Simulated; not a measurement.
**SiBi (hypothetical, Fm-3m): phonons against volume**

Wanted: mode Grüneisen parameters of SiBi (hypothetical) and a free-energy fit over volumes. The crystal structure is hypothetical: it was made by swapping elements on a known structure type.

Main program and level: unnamed code; DFT PBEsol, scalar-relativistic, plane waves, PAW.

## (1) The starting structure

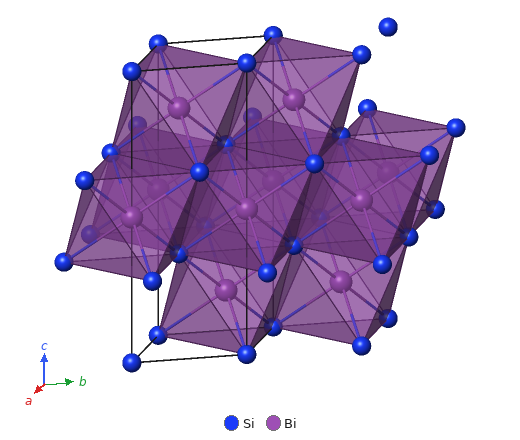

The starting structure, seen slightly off an axis (silicon blue, bismuth purple). 1×2×1 cells are drawn. This picture shows the conventional cell, with its axes. Bonds to atoms that aren't drawn are left out. Some periodic images of atoms are drawn too.

## (2) Probe on a coarse mesh

Before spending time, one coarse run tells the gap and the pressure of the starting cell.

input.yaml

```yaml
crystal:
  lattice:
    - [2.06735, 1.19358, 3.43091]
    - [-2.06735, 1.19358, 3.43091]
    - [0.0, -2.38717, 3.43091]
  atoms:
    - { symbol: Si, position: [0.0, 0.0, 0.0] }
    - { symbol: Bi, position: [0.5, 0.5, 0.5] }
kpoints:
  mp_grid: { grid: [6, 6, 6] }
hamiltonian:
  xc: pbesol
scf:
  occupations: { method: gaussian, width: 0.1 }
output:
  forces: true
  stress: true
  eigenvalues: true
```

Command:

```sh
$ dft run input.yaml --threads 4 --pin off --max-ram 8192MiB --backend cpu --events-out ev --progress --plain --runs-dir out
```

Numbers of over 12 decimals in the logs are rounded to 6 here.

The log of the run:

```text
Engine: dft, aarch64-unknown-linux-gnu
Pseudopotentials: kind: paw
Pseudopotential: Si, paw, valence charge 4, recommended cutoff 420 eV (normal), Si.paw
Pseudopotential: Bi, paw, valence charge 15, recommended cutoff 420 eV (normal), Bi.paw
Functional definition: PBEsol
  exchange = pbesol_x
  correlation = pbesol_c
Crystal: 2 atoms, lattice volume = 50.796 Å³
Basis set: ecut = 420 eV, 959 PW (Γ), exchange–correlation on 60×60×60 points (8 copies of the dense FFT grid, shifted against one another)
Bands: 14, of which v1, the nominal top of the filled ones, is band 10 counted from 1 (9 counted from 0)
Symmetry: 12 space group operations
Space group: R-3m (ITA 166), of the structure as read, at distance tolerance 3.7e-5 Å
k-points: 32 of 216
Non-local potential: Si, projectors of the file, l = 0: 2, l = 1: 2, l = 2: 2
Non-local potential: Bi, projectors of the file, l = 0: 2, l = 1: 2, l = 2: 2, l = 3: 2
PAW form: soft (Blöchl's): semilocal exchange-correlation on the pseudo side does not see the compensation charge
PAW frozen core: Si, regenerated for the run's functional, and the local potential with it (the file was generated under x = pbe(κ = 0.804, μ = 0.219515), c = pbe(β = 0.066725))
PAW frozen core: Bi, regenerated for the run's functional, and the local potential with it (the file was generated under x = pbe(κ = 0.804, μ = 0.219515), c = pbe(β = 0.066725))
PAW one-centre angular grid: Si, 110 points (default); XC on 64 Gauss nodes
PAW one-centre angular grid: Bi, 590 points (default); XC on 64 Gauss nodes
Initial density: superposition of atomic densities (neutral atoms: chi_scale 0, normalization atom), corrected by the library's trained network
Initial wavefunctions: pseudopotential atomic-orbital guess
Functional: x = pbesol(κ = 0.804, μ = 0.123457), c = pbesol(β = 0.046)
SCF iter   1: F=—  HF=-12862.732263 eV  |F-HF|=—  |Δ(HF+E_count)|=         —  Δρ=2.07e-3  dr2=3.28e-3  ethr=1.77e-3  ⟨swp⟩=5.8  Hψ=2575  notcnv=0
preconditioner: auto → none  [insulator: Δε(μ)=0.182 eV  Ē_g=18.483 eV  σ=0.100 eV  W_gap=0.77  n_scr=14 (ndim 8)  ℏωp=22.7 eV  f_vac=0.000  D(μ)=0.73/eV (n_scr^D=0)  ε∞_Penn≈2.5]
SCF iter   2: F=—  HF=-12862.730451 eV  |F-HF|=—  |Δ(HF+E_count)|=   1.81e-3  Δρ=1.16e-3  dr2=1.04e-3  ethr=1.73e-5  ⟨swp⟩=2.0  Hψ=814  notcnv=0
SCF iter   3: F=—  HF=-12862.730259 eV  |F-HF|=—  |Δ(HF+E_count)|=   1.92e-4  Δρ=3.47e-4  dr2=7.83e-5  ethr=5.50e-6  ⟨swp⟩=3.0  Hψ=748  notcnv=0
SCF iter   4: F=—  HF=-12862.730261 eV  |F-HF|=—  |Δ(HF+E_count)|=   1.45e-6  Δρ=2.89e-4  dr2=4.79e-5  ethr=4.12e-7  ⟨swp⟩=2.0  Hψ=736  notcnv=0
SCF iter   5: F=—  HF=-12862.730237 eV  |F-HF|=—  |Δ(HF+E_count)|=   2.36e-5  Δρ=1.02e-4  dr2=6.22e-6  ethr=2.52e-7  ⟨swp⟩=2.7  Hψ=769  notcnv=0
SCF iter   6: F=—  HF=-12862.730234 eV  |F-HF|=—  |Δ(HF+E_count)|=   3.31e-6  Δρ=2.22e-5  dr2=2.86e-7  ethr=3.27e-8  ⟨swp⟩=2.5  Hψ=694  notcnv=0
SCF iter   7: F=-12862.730234 eV  HF=-12862.730234 eV  |F-HF|=4.43e-9  |Δ(HF+E_count)|=   1.54e-7  Δρ=2.93e-6  dr2=4.64e-9  ethr=5.26e-10  ⟨swp⟩=6.8  Hψ=2203  notcnv=0
SCF 1 converged in 7 iterations: F = -12862.730234 eV  dr2 = 4.64e-9
  greatest PAW one-centre occupation: 0.988 electrons in one spin orbital (limit 2), on the Bi atom at site 1 (counted from 0), in its partial waves of l = 2
SCF converged after 7 iterations
Free energy (F): -12862.730234 eV
Harris-Foulkes:  -12862.730234 eV  (|F-HF|=4.43e-9)
Internal energy: -12862.726676 eV  (E = F + TS)
E sigma→0 (E₀):  -12862.728455 eV
Entropy (-TS):   -0.003558 eV (-1.779 meV/atom)
Fermi energy:    9.388198 eV
--- Per-component energies (eV) ---
  E_band       = -93.043898
  E_kinetic    = 340.458200
  E_local      = -1589.229583  (includes V_loc(G=0)·N_el)
  E_nonlocal   = 587.986498
  E_hartree    = 523.700319
  E_xc         = -203.786390
  E_vxc        = -189.509651  (∫ρ·V_xc dr)
  E_paw        = -11008.611604  (= ΣΔE_a)
  E_vpaw       = -290.151570  (= ΣTr[D̂ρ^β])
  E_aug_tail   = -0.000444  (compensation charges beyond the density's cutoff)
  E_ewald      = -1513.364985
  E_core_change = 0.121313  (= ΣΔE_core)
  E_smearing   = -0.003558  (= −TS)
  E_closure    = 0.000000  (closes the sum)
  Σ components = -12862.730234   (vs F -12862.730234, Δ=0.00e0)
--- Forces (eV/Å), atoms counted from 1 ---
  atom   1  Si     0.00000000     0.00000000    -0.00000000
  atom   2  Bi    -0.00000000     0.00000000    -0.00000000
  max |Σ_I F_I| component: 3.71e-29 eV/Å
--- Stress (GPa, compression-positive) ---
       -2.514849      -0.000000      -0.000000
       -0.000000      -2.514849       0.000001
       -0.000000       0.000001      -3.586049
  P = ⅓ Tr σ = -2.8719 GPa (-28.719 kbar)
--- Band table (eV; the first three rows and the last of 32) ---
  k-point 0: bands = [... 6 lower, 6.4915, 8.7122, 8.9257, 8.9257, 14.2046, 14.2046, 14.2757, 14.8010]
  k-point 1: bands = [... 6 lower, 4.8852, 8.7819, 8.9521, 9.6860, 12.8326, 12.8415, 13.0810, 15.0636]
  k-point 2: bands = [... 6 lower, 2.5308, 9.0416, 9.1700, 10.1835, 11.0902, 11.1265, 11.6484, 16.6470]
  k-point 31: bands = [... 6 lower, 1.1386, 9.6910, 9.6910, 10.1979, 10.1979, 10.7078, 10.9574, 18.7242]
```

Run time: 0.97 s. Hardware: 4 threads of Arm Neoverse V2, shared host; peak memory 0.32 GiB; 1.9 s of CPU time.

In the SCF lines HF is the Harris–Foulkes energy and dr2 the Hartree energy of the density residual, in eV; the loop may stop once dr2 is under the threshold and the program's other checks hold. Hψ counts applications of the Hamiltonian.

Numbers from this step:

```yaml
pressure: -2.872 GPa
volume_per_atom: 25.40 Å³
gap_on_the_k_mesh: 0 eV
```

The start is under -2.9 GPa at this level and looks like a metal on this mesh.

## (3) Relaxation

Phonons are second derivatives about a minimum, so cell and atoms are relaxed first, inside the symmetry of the start.

Changes to input.yaml since step 2:

```diff
@@ -9,3 +9,3 @@
 kpoints:
-  mp_grid: { grid: [6, 6, 6] }
+  mp_grid: { grid: [12, 12, 12] }
 hamiltonian:
@@ -18 +18,6 @@
   eigenvalues: true
+relax:
+  adjacent_minimum: "off"
+  f_tol: 0.005
+  max_steps: 80
+  cell: { stress_tol: 0.05 }
```

The log of the run:

```text
[...]
Crystal: 2 atoms, lattice volume = 50.796 Å³
Basis set: ecut = 420 eV, 959 PW (Γ), exchange–correlation on 60×60×60 points (8 copies of the dense FFT grid, shifted against one another)
Bands: 14, of which v1, the nominal top of the filled ones, is band 10 counted from 1 (9 counted from 0)
Symmetry: 12 space group operations
[...]
k-points: 189 of 1728
[...]
SCF iter   1: F=—  HF=-12862.729322 eV  |F-HF|=—  |Δ(HF+E_count)|=         —  Δρ=2.39e-3  dr2=4.84e-3  ethr=1.77e-3  ⟨swp⟩=5.7  Hψ=15129  notcnv=0
[...]
SCF iter   6: F=-12862.726914 eV  HF=-12862.726914 eV  |F-HF|=4.81e-8  |Δ(HF+E_count)|=   1.55e-6  Δρ=1.25e-5  dr2=9.21e-8  ethr=5.26e-10  ⟨swp⟩=5.2  Hψ=13372  notcnv=0
SCF 1 converged in 6 iterations: F = -12862.726914 eV  dr2 = 9.21e-8
[...]
relax step   1: F+E_penalty+E_count = -12862.72691371 eV  Δ(F+E_penalty+E_count) = +0.000e0 eV  max|allowed force component| = 3.487e-29 eV/Å  Δτ_max = 0.0000 Å  P = -2.592 GPa  Ω = 50.796 Å³  (6 SCF iters, dr2 threshold 1.00e-7 eV, accepted)
Crystal: 2 atoms, lattice volume = 47.303 Å³
Basis set: ecut = 420 eV, 941 PW (Γ), exchange–correlation on 60×60×60 points (8 copies of the dense FFT grid, shifted against one another)
[...]
iter 1 solved again at ethr=2.06e-5 eV; its pass at ethr=3.10e-3 eV (dr2=3.91e-3 eV) is discarded
[...]
SCF iter   5: F=-12862.735764 eV  HF=-12862.735764 eV  |F-HF|=5.52e-9  |Δ(HF+E_count)|=   2.84e-7  Δρ=1.29e-5  dr2=5.36e-8  ethr=1.05e-9  ⟨swp⟩=4.1  Hψ=12714  notcnv=0
SCF 2 converged in 5 iterations: F = -12862.735764 eV  dr2 = 5.36e-8
relax step   2: F+E_penalty+E_count = -12862.73576415 eV  Δ(F+E_penalty+E_count) = -8.850e-3 eV  max|allowed force component| = 1.683e-29 eV/Å  Δτ_max = 0.0000 Å  P = +2.190 GPa  Ω = 47.303 Å³  energy of the carried Pulay correction = +5.994e-4 eV  (5 SCF iters, dr2 threshold 2.00e-7 eV, accepted)
Crystal: 2 atoms, lattice volume = 48.838 Å³
[...]
SCF iter   5: F=-12862.745001 eV  HF=-12862.745001 eV  |F-HF|=1.08e-9  |Δ(HF+E_count)|=   5.95e-8  Δρ=6.62e-6  dr2=1.63e-8  ethr=1.05e-9  ⟨swp⟩=6.0  Hψ=13299  notcnv=0
SCF 3 converged in 5 iterations: F = -12862.745001 eV  dr2 = 1.63e-8
relax step   3: F+E_penalty+E_count = -12862.74500069 eV  Δ(F+E_penalty+E_count) = -9.237e-3 eV  max|allowed force component| = 2.703e-28 eV/Å  Δτ_max = 0.0000 Å  P = -0.144 GPa  Ω = 48.838 Å³  energy of the carried Pulay correction = +3.307e-4 eV  (5 SCF iters, dr2 threshold 2.00e-7 eV, accepted)
[...]
relax step   4: F+E_penalty+E_count = -12862.74511183 eV  Δ(F+E_penalty+E_count) = -1.111e-4 eV  max|allowed force component| = 5.154e-29 eV/Å  Δτ_max = 0.0000 Å  P = -0.009 GPa  Ω = 48.742 Å³  energy of the carried Pulay correction = +3.470e-4 eV  (3 SCF iters, dr2 threshold 1.31e-7 eV, accepted)
[...]
relax step   5: F+E_penalty+E_count = -12862.74514627 eV  Δ(F+E_penalty+E_count) = -3.444e-5 eV  max|allowed force component| = 5.101e-29 eV/Å  Δτ_max = 0.0000 Å  P = +0.000 GPa  Ω = 48.736 Å³  energy of the carried Pulay correction = +3.480e-4 eV  (3 SCF iters, dr2 threshold 9.29e-9 eV, accepted)
[...]
SCF iter   5: F=-12862.744809 eV  HF=-12862.744809 eV  |F-HF|=5.46e-12  |Δ(HF+E_count)|=  9.09e-12  Δρ=1.28e-7  dr2=8.60e-12  ethr=1.00e-12  ⟨swp⟩=6.9  Hψ=13049  notcnv=0
SCF 6 converged in 5 iterations: F = -12862.744809 eV  dr2 = 8.60e-12
relax step   6: F+E_penalty+E_count = -12862.74480928 eV  Δ(F+E_penalty+E_count) = +3.370e-4 eV  max|allowed force component| = 2.630e-31 eV/Å  Δτ_max = 0.0000 Å  P = -0.001 GPa  Ω = 48.736 Å³  stress off target by 1.60e-2 GPa  SCF on the basis re-selected at this cell (its energy is not comparable with the rows above)  (5 SCF iters)
basis re-selected at this cell: Δ(F+E_penalty+E_count) = +3.370e-4 eV, ΔP = -0.001 GPa vs the last step (what re-selecting the basis moved, of the pressure what is left beyond the Pulay correction that the steps carried, after the strain that the cell walked since its last selection, with what the two solves' SCF thresholds leave and, on support functions, any second-order correction that the steps lacked; it is no m [...]
SCF converged after 5 iterations
Free energy (F): -12862.744809 eV
[...]
Internal energy: -12862.739399 eV  (E = F + TS)
E sigma→0 (E₀):  -12862.742104 eV
Entropy (-TS):   -0.005411 eV (-2.705 meV/atom)
Fermi energy:    10.111919 eV
[...]
--- Stress (GPa, compression-positive) ---
        0.007101       0.000000      -0.000000
        0.000000       0.007101       0.000000
       -0.000000       0.000000      -0.016007
  P = ⅓ Tr σ = -0.0006 GPa (-0.006 kbar)
--- Band table (eV; the first three rows and the last of 189) ---
  k-point 0: bands = [... 6 lower, 7.3894, 9.4048, 9.4270, 9.4270, 14.9927, 14.9927, 14.9998, 15.5120]
  k-point 1: bands = [... 6 lower, 6.7511, 9.4135, 9.4328, 9.8408, 14.4759, 14.4797, 14.5646, 15.5152]
  k-point 2: bands = [... 6 lower, 5.5379, 9.4442, 9.4619, 10.4003, 13.5294, 13.5308, 13.8041, 15.6762]
  k-point 188: bands = [... 6 lower, 1.5627, 10.1837, 10.1837, 10.7204, 10.7204, 11.3248, 11.5182, 19.4234]
--- Relaxed structure (5 steps of the walk, 5 accepted, 1 SCFs on fresh bases) ---
  F+E_penalty+E_count = -12862.74480928 eV   max|allowed force component| = 2.630e-31 eV/Å   (the final SCF, on the basis selected at the relaxed cell)
  cell:  # Å, volume = 48.7364 Å³
    - [2.048916, 1.182940, 3.351313]
    - [-2.048916, 1.182940, 3.351313]
    - [0, -2.365886, 3.351311]
  atoms:
    - { symbol: Si, position: [0, 0, 0] }
    - { symbol: Bi, position: [0.5, 0.5, 0.5] }
```

Run time: 9.2 s. Hardware: 4 threads; peak memory 0.46 GiB.

The steps of the relaxation:

```csv
step,energy less that of the first step (eV),largest force component (eV/Å),pressure (GPa),volume (Å³)
1,0.0000,0.0000,-2.59,50.80
2,-0.0088,0.0000,2.19,47.30
3,-0.0181,0.0000,-0.14,48.84
4,-0.0182,0.0000,-0.01,48.74
5,-0.0182,0.0000,0.00,48.74
6*,-0.0179,0.0000,0.00,48.74
```

Relaxation steps marked * repeat the geometry before them on a plane-wave basis chosen anew for their cell, so energy and pressure can jump there.

Forces are held to the 12 operations that the run works with; a distortion that breaks them can't arise in this run.

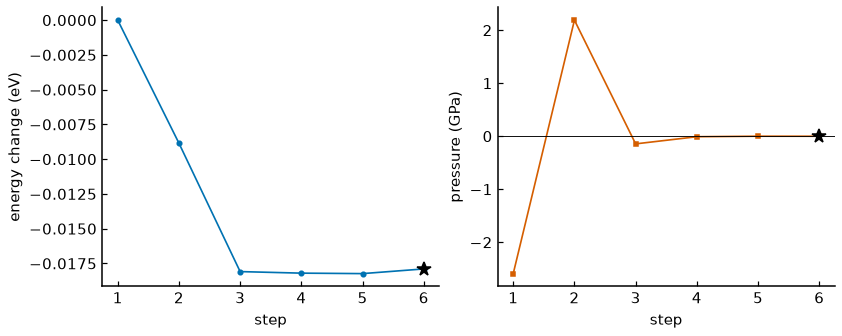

Energy and pressure along the relaxation. Stars mark steps on a basis chosen anew.

```csv
cell as run,before,after,change
a (Å),4.180,4.102,-1.9 %
b (Å),4.180,4.102,-1.9 %
c (Å),4.180,4.102,-1.9 %
α (°),59.29,59.93,+1.1 %
β (°),59.29,59.93,+1.1 %
γ (°),59.29,59.93,+1.1 %
volume (Å³/atom),25.40,24.37,-4.1 %
```

Final coordinates:

```xyz
2
Lattice="2.0489 1.1829 3.3513 -2.0489 1.1829 3.3513 0.0000 -2.3659 3.3513" Properties=species:S:1:pos:R:3 pbc="T T T"
Si    0.0000    0.0000    0.0000
Bi    0.0000    0.0000    5.0270
```

Numbers from this step:

| Property | Result |
| --- | --- |
| pressure | -6.02e-4 GPa |
| volume per atom | 24.37 Å³ |

The relaxation ends with a pressure of 0.00 GPa.

## (4) Relaxing to small residual forces and stress

The relaxation is repeated with tighter thresholds on force and stress, since phonons are sensitive to what is left; a change of mesh or smearing in the input moves the cell too.

input.yaml, the sections that differ from step 3:

```yaml
crystal:
  lattice:
    - [2.0489156728, 1.1829403872, 3.3513128254]
    - [-2.0489156728, 1.1829403872, 3.3513128254]
    - [0.0, -2.3658856584, 3.3513111015]
  atoms:
    - { symbol: Si, position: [0.0, 0.0, 0.0] }
    - { symbol: Bi, position: [0.5, 0.5, 0.5] }
scf:
  occupations: { method: methfessel_paxton, width: 0.15 }
relax:
  adjacent_minimum: "off"
  f_tol: 0.001
  max_steps: 60
  cell: { stress_tol: 0.01 }
# kpoints, hamiltonian, output: as in step 3
```

The log of the run:

```text
[...]
Crystal: 2 atoms, lattice volume = 48.736 Å³
Basis set: ecut = 420 eV, 941 PW (Γ), exchange–correlation on 60×60×60 points (8 copies of the dense FFT grid, shifted against one another)
Bands: 14, of which v1, the nominal top of the filled ones, is band 10 counted from 1 (9 counted from 0)
Symmetry: 12 space group operations
[...]
k-points: 189 of 1728
[...]
k-point 188: bands = [... 6 lower, 1.5688, 10.1772, 10.1772, 10.7157, 10.7157, 11.3169, 11.5092, 19.4311]
--- Relaxed structure (3 steps of the walk, 3 accepted, 1 SCFs on fresh bases) ---
[...]
cell:  # Å, volume = 48.7294 Å³
    - [2.049801, 1.183451, 3.347939]
    - [-2.049801, 1.183451, 3.347939]
    - [0, -2.366907, 3.347937]
  atoms:
    - { symbol: Si, position: [0, 0, 0] }
    - { symbol: Bi, position: [0.5, 0.5, 0.5] }
[key lines of the parts left out:]
SCF converged after 6 iterations
Free energy (F): -12862.742368 eV
Fermi energy:    10.113298 eV
P = ⅓ Tr σ = 0.0035 GPa (0.035 kbar)
```

It took 6.1 s on 4 threads; peak memory 0.45 GiB; 23 s of CPU time.

The steps of the relaxation:

```csv
step,energy less that of the first step (eV),largest force component (eV/Å),pressure (GPa),volume (Å³)
1,0.0000,0.0000,-0.01,48.74
2,0.0000,0.0000,0.01,48.73
3,0.0000,0.0000,0.00,48.73
4*,0.0000,0.0000,0.00,48.73
```

Relaxation steps marked * repeat the geometry before them on a plane-wave basis chosen anew for their cell, so energy and pressure can jump there.

The run keeps the 12 symmetry operations that it works with, so distortions that break them were not tested.

```csv
cell as run,before,after,change
a (Å),4.102,4.100,-0.1 %
b (Å),4.102,4.100,-0.1 %
c (Å),4.102,4.100,-0.1 %
α (°),59.93,59.99,+0.1 %
β (°),59.93,59.99,+0.1 %
γ (°),59.93,59.99,+0.1 %
volume (Å³/atom),24.37,24.36,-0.0 %
```

The relaxed structure:

```cif
data_structure
_symmetry_space_group_name_H-M 'P 1'
_symmetry_Int_Tables_number 1
_cell_length_a 4.1001
_cell_length_b 4.1001
_cell_length_c 4.1001
_cell_angle_alpha 59.992
_cell_angle_beta 59.992
_cell_angle_gamma 59.992
_cell_volume 48.73
loop_
_atom_site_label
_atom_site_type_symbol
_atom_site_fract_x
_atom_site_fract_y
_atom_site_fract_z
_atom_site_occupancy
Si1 Si 0.00000 0.00000 0.00000 1
Bi2 Bi 0.50000 0.50000 0.50000 1
```

Numbers from this step:

```yaml
pressure: 0.003456 GPa
volume_per_atom: 24.36 Å³
```

The residual pressure is 0.0035 GPa, small enough for phonons.

[end of part 1 of 3]

[Logs are printed without paths, hosts, clocks, repeated set-up lines and the standing remarks that a program may print on its own settings, such as how far it seeks lower states.]

[Hosts, paths, dates, database ids (printed as entryN), source tags and the programs' standing remarks are cut or masked in the printed files.]

[A step with changed settings may run another functional than the one named; its input shows which.]

[Pressures of single members of a volume series are the stress at the run's cutoff; with an incomplete basis they can lie off −dE/dV of the same runs, and they are not shown converged.]
